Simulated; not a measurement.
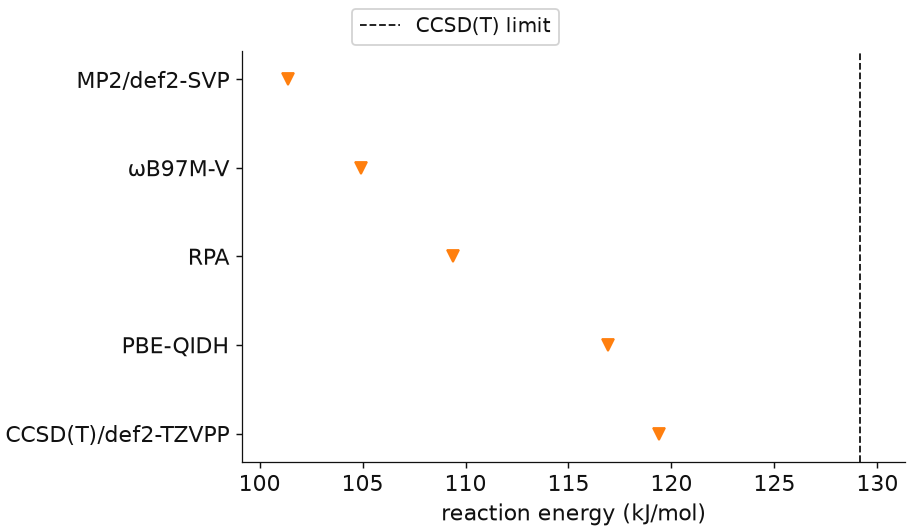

Electronic reaction energy of CH₅BClGa (B[CH](Cl)[GaH2]) + HF (F) → CH₃BClF (BC(F)Cl) + GaH₃ ([GaH3]) (SMILES in brackets) at several levels (functionals in def2-TZVPP unless a basis is named), isolated molecules at PBE0-D4 triple-zeta geometries, minima by their frequencies, no zero-point or thermal terms. The line is frozen-core CCSD(T) at the basis limit (MP2 extrapolated from triple and quadruple zeta, plus CCSD(T) less MP2 in a smaller set). RPA and PBE-QIDH hold a correlation term that converges slowly with the basis, so part of the distance to the limit is basis error. No dispersion term is added to PBE-QIDH. The distance of MP2/def2-SVP and CCSD(T)/def2-TZVPP to the limit includes basis error. The limit lies 9.7 kJ/mol from CCSD(T)/def2-TZVPP, so the line itself is uncertain by a part of that.

### What range do the values span, the line included?

From 101.4 kJ/mol (MP2/def2-SVP) to 129.1 kJ/mol (CCSD(T) limit).

### Give the values.

```tsv
level	kJ/mol	less CCSD(T) limit
MP2/def2-SVP	101.4	−27.8
ωB97M-V	104.9	−24.2
RPA	109.4	−19.8
PBE-QIDH	116.9	−12.2
CCSD(T)/def2-TZVPP	119.4	−9.7
CCSD(T) limit	129.1	0.0
```

Note: no scalar relativity up to krypton; outer-core shells are correlated without core-valence functions, which makes the correlated values less sure.
